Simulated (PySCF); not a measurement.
C₄H₈F₂O₂: NMR shielding calculation

C₄H₈F₂O₂, SMILES COCCOC(F)F, computed with GIAO PBE0/pcSseg-1 NMR shielding, non-relativistic, gas phase (PySCF 2.14.0).

The geometry comes from this level: GFN2-xTB. It belongs to a series of runs on one base structure; here: PBE0/pcSseg-1; grid level 3. Figures and captions count atoms from 1; the log counts them from 0 in places.

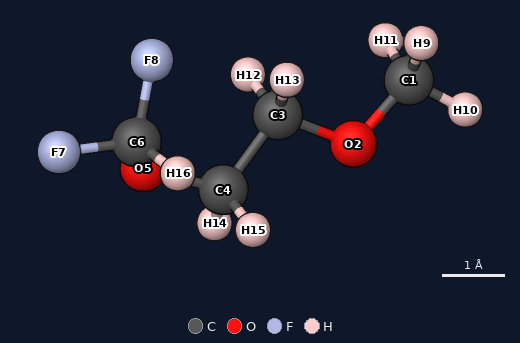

Figure 1. The structure (ball-and-stick view, seen at a tilt; atoms are numbered from 1 in the order of the input). Bond lengths as drawn: C–C 1.53 Å, C–F 1.34 to 1.36 Å, C–H 1.09 to 1.11 Å and C–O 1.34 to 1.42 Å.

### Input
```
{"job": {"kind": "nmr", "xc": "PBE0", "basis": "pcSseg-1", "pop": false, "grid": 3}, "charge": 0, "multiplicity": 1}
C      2.526616     0.777340    -0.823312
O      1.752796    -0.019443     0.040610
C      0.397303    -0.069348    -0.330415
C     -0.320738    -0.970799     0.676000
O     -1.695272    -1.155832     0.369663
C     -2.504413    -0.113533     0.626287
F     -3.760807    -0.562691     0.746952
F     -2.536507     0.783651    -0.401082
H      2.152681     1.807645    -0.853848
H      3.538349     0.768676    -0.424710
H      2.528984     0.372557    -1.842032
H      0.280521    -0.483714    -1.343035
H     -0.036668     0.942845    -0.323894
H      0.116282    -1.969563     0.646607
H     -0.205055    -0.557894     1.685777
H     -2.241670     0.459045     1.539022
```

The first line tells a small driver script what to run in PySCF; the rest is the geometry in Å.

Machine: 1 CPU thread, shared host.

Launch command:
```bash
OMP_NUM_THREADS=1 python <driver script> task.json out
```

### The program's output
```
coarse grid: 13648 points
cycle   1  E = -506.5367244666  dE =  1.123e+00  |g| = 9.509e-01  |ddm| = 3.299e+00
cycle   2  E = -506.3926183489  dE =  1.441e-01  |g| = 1.357e+00  |ddm| = 1.340e+00
cycle   3  E = -506.6882242704  dE = -2.956e-01  |g| = 6.069e-02  |ddm| = 8.319e-01
cycle   4  E = -506.6886224440  dE = -3.982e-04  |g| = 3.965e-02  |ddm| = 5.004e-02
cycle   5  E = -506.6888836882  dE = -2.612e-04  |g| = 8.624e-03  |ddm| = 2.632e-02
cycle   6  E = -506.6888946696  dE = -1.098e-05  |g| = 2.264e-03  |ddm| = 6.708e-03
cycle   7  E = -506.6888958181  dE = -1.148e-06  |g| = 3.727e-04  |ddm| = 2.155e-03
final grid: 191624 points
cycle   8  E = -506.7708111208  dE = -3.976e-05  |g| = 1.339e-02  |ddm| = 2.227e-02
cycle   9  E = -506.7707834286  dE =  2.769e-05  |g| = 1.864e-02  |ddm| = 1.670e-02
cycle  10  E = -506.7708434298  dE = -6.000e-05  |g| = 1.242e-03  |ddm| = 9.968e-03
cycle  11  E = -506.7708437616  dE = -3.318e-07  |g| = 2.238e-04  |ddm| = 1.144e-03
cycle  12  E = -506.7708437683  dE = -6.707e-09  |g| = 1.126e-04  |ddm| = 1.908e-04
cycle  13  E = -506.7708437700  dE = -1.698e-09  |g| = 2.057e-05  |ddm| = 6.243e-05
cycle  14  E = -506.7708437700  dE = -7.219e-11  |g| = 5.373e-06  |ddm| = 1.582e-05
```

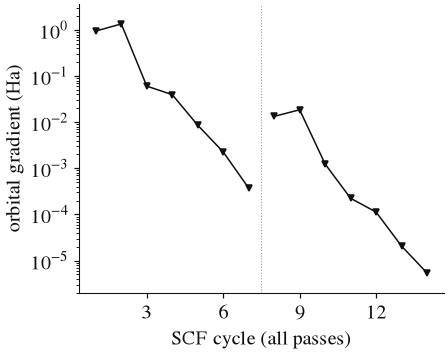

Figure 2. Convergence of the self-consistent field: orbital gradient against the SCF cycle. The dotted line marks the change from a coarse to the final integration grid. The first 7 cycles use a coarse grid, the final grid takes over at cycle 8, and the field converges after 14 cycles in all.

```
converged SCF energy = -506.7708437700

GIAO shielding tensors (ppm)
atom      isotropic    diamagn.    paramagn.     s11        s22        s33       span
  0 C      124.913     243.560    -118.647     93.847     97.198    183.695     89.848
  1 O      319.720     396.712     -76.992    298.436    314.492    346.232     47.796
  2 C      111.532     249.981    -138.449     79.836     89.297    165.462     85.627
  3 C      115.913     247.089    -131.176     84.490     99.446    163.803     79.313
  4 O      226.385     396.150    -169.766    151.658    246.310    281.186    129.528
  5 C       58.945     238.746    -179.801     40.239     59.463     77.132     36.893
  6 F      268.515     465.612    -197.096    180.540    285.729    339.277    158.737
  7 F      256.203     476.388    -220.185    162.601    251.663    354.345    191.744
  8 H       28.358      29.215      -0.858     24.828     26.063     34.182      9.354
  9 H       27.756      27.744       0.012     23.796     25.236     34.238     10.442
 10 H       28.265      28.639      -0.374     24.665     25.865     34.264      9.599
 11 H       28.095      32.594      -4.499     24.964     28.321     31.000      6.036
 12 H       28.029      33.676      -5.646     23.789     27.255     33.044      9.255
 13 H       27.376      29.865      -2.489     22.996     27.800     31.333      8.338
 14 H       27.936      31.453      -3.517     23.839     28.567     31.403      7.564
 15 H       25.504      27.964      -2.461     22.961     24.661     28.889      5.928
```

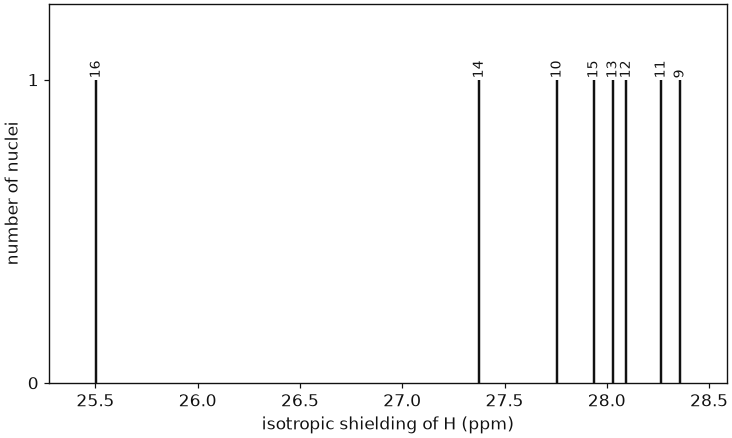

Figure 3. Isotropic shieldings of the hydrogen nuclei in this fixed geometry, labelled by atom number; shielding grows to the right, so chemical shift grows to the left. The least shielded is H16 (25.5 ppm), the most shielded H9 (28.4 ppm).

### Summary

- outcome: converged
- total energy: −506.770844 hartree
- HOMO: −7.76 eV
- LUMO: 1.38 eV
- dipole moment: 2.68 D
- isotropic shielding, C: 58.9 to 124.9 ppm
- isotropic shielding, O: 226.4 to 319.7 ppm
- isotropic shielding, F: 256.2 to 268.5 ppm
- isotropic shielding, H: 25.5 to 28.4 ppm
- wall time: 23 s
- peak memory: 0.88 GiB

Settings chosen away from the usual ones: PBE0/pcSseg-1; grid level 3.

Hardware: one thread of Arm Neoverse V2. The machine was shared with other jobs.
